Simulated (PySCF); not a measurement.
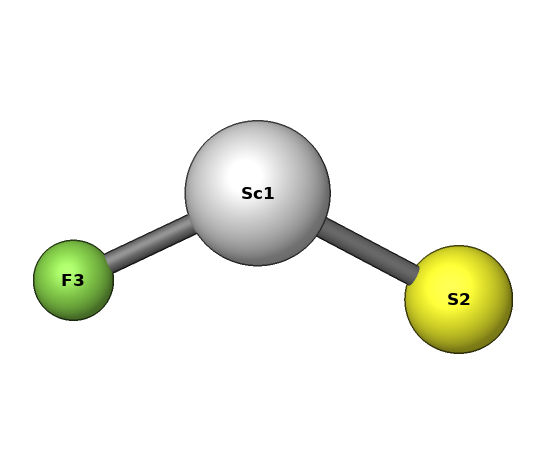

The questions are on atomic polar tensor charges. Charge 0, singlet. The geometry was computed by an optimisation with PBE0/def2-TZVP. Properties computed with RKS-based PBE0, Sc def2-TZVP, S def2-TZVP, F def2-TZVP; non-relativistic; density fitting (PySCF 2.14.0).

Give the atomic polar tensor charges atom by atom.

```
atom  value (e)
 Sc1       1.66
  S2      −0.84
  F3      −0.82
```

The search tried a few shapes and spins; others may lie lower.

Timing: the PySCF run behind this (3 atoms in its input) took 31 s on 4 threads (processor not recorded).
